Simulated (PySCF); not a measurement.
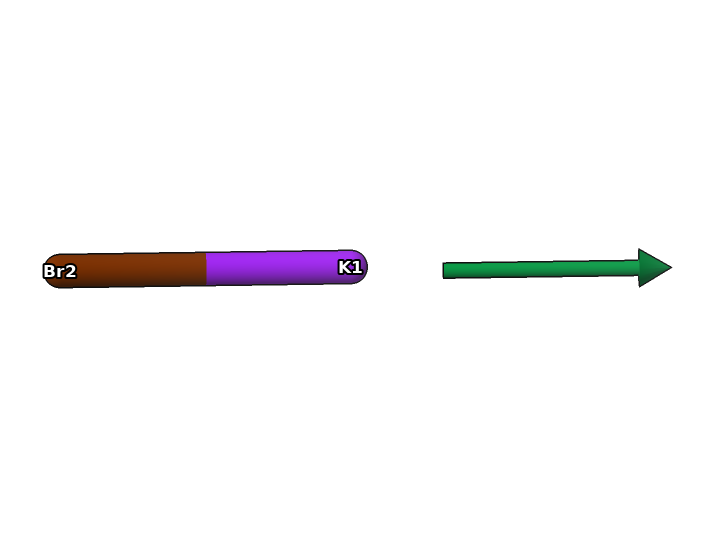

The arrow beside the molecule shows the direction of the dipole moment, from the negative to the positive end (its length means nothing). Computed geometry: GFN2-xTB optimisation. No frequency run is at hand to confirm it as a minimum. Level of theory: PBE0/pcSseg-1, gas phase (PySCF 2.14.0).

**How large is the dipole moment?**

10.23 D; it points from the side of Br2 to the side of K1 (the outermost atoms at the two ends).

The geometry is semi-empirical. Around Br, K such bond lengths and angles can be off by a tenth of an ångström or more and by several degrees, and values that hang on the shape move with them.

Time and hardware: the PBE0/pcSseg-1 NMR shielding run behind this (2 atoms in its input) took 3.3 s (wall time) on one thread (processor not recorded).
